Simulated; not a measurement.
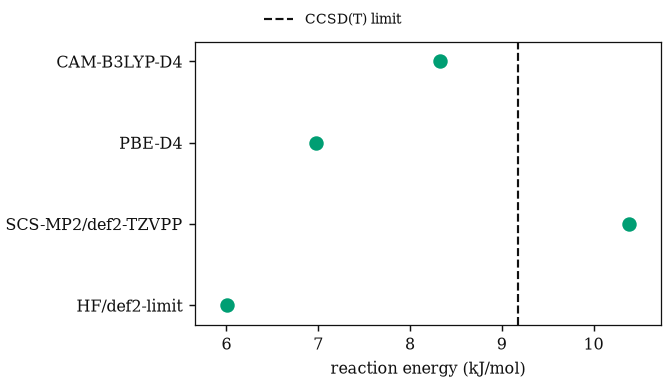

Electronic reaction energy of InH₃S₃ ([SH][In]([SH])[SH]) + GeSiH₅Cl (Cl[SiH2][GeH3]) → InH₂S₂Cl ([SH][In]([SH])[Cl]) + GeSiH₆S (S[SiH2][GeH3]) (SMILES in brackets) at several levels (functionals in def2-TZVPP unless a basis is named), isolated molecules at PBE0-D4 triple-zeta geometries, minima by their frequencies, no zero-point or thermal terms. The line is frozen-core CCSD(T) at the basis limit (MP2 extrapolated from triple and quadruple zeta, plus CCSD(T) less MP2 in a smaller set). The distance of SCS-MP2/def2-TZVPP to the limit includes basis error. Core potentials past Kr.

What range do the values span, the line included?

Answer. From 6.0 kJ/mol (HF/def2-limit) to 10.4 kJ/mol (SCS-MP2/def2-TZVPP).

Which level comes closest to the line (CCSD(T) limit), and which misses most?

Answer. Closest CAM-B3LYP-D4 (8.3 kJ/mol), against 9.2 kJ/mol; farthest HF/def2-limit (6.0 kJ/mol).

Note: no scalar relativity up to krypton; outer-core shells are correlated without core-valence functions, which makes the correlated values less sure; spin-orbit coupling is left out, and with In it can shift these values.
